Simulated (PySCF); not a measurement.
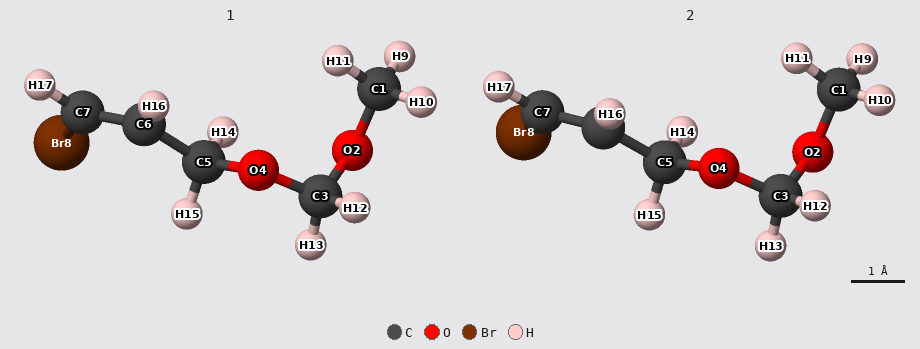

Two geometries of C$_{5}$H$_{9}$BrO$_{2}$, drawn at one scale. One is the start of a relaxation, the other its converged end. A ball-and-stick model, seen face on.

Method: PySCF, PBE0-D3(BJ)/def2-SVP geometry optimisation, gas phase. 

### Which geometry has the lower energy?

Structure 2 is the relaxed one. The start comes from GFN2-xTB. The largest move after the best rigid fit is that of Br8, 0.21 Å. Largest moves by element: Br 0.21 Å, H 0.17 Å, C 0.06 Å, O 0.04 Å. Among the contacts that change: C6–H16 1.080 → 1.096 Å, C7–H17 1.076 → 1.091 Å, C1–H10 1.096 → 1.107 Å, C1–O2 1.414 → 1.402 Å. Over 7 geometry steps the energy falls by 0.73 kcal/mol. The largest force component goes from 0.7 to 0.013 eV/Å.

The PBE0-D3(BJ)/def2-SVP geometry optimisation behind this (17 atoms in its input) needed 3 min (wall time) on one thread (processor not recorded).
